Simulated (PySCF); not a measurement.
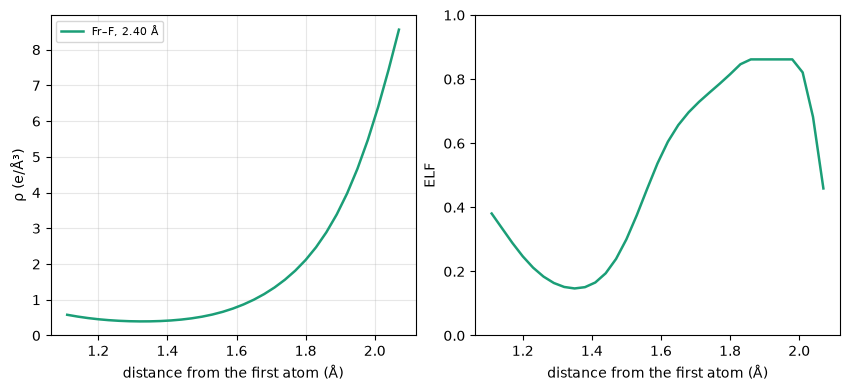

The picture shows: FrF. Electron density and electron localisation function along straight lines between neighbouring atoms. The curves leave out the atomic cores.

Level of theory: PBE0/cc-pVTZ-DK/X2C, spin-free X2C-1e, Gaussian nucleus, at a bond length of 2.400 Å (PySCF 2.14.0).

### What can be read from the curves?

Fr–F (2.40 Å): ρ is about 0.45 e/Å³ halfway, with its minimum of 0.39 e/Å³ about 1.3 Å from Fr; the ELF is about 0.25 at the midpoint and 0.15 at its lowest between the atoms.
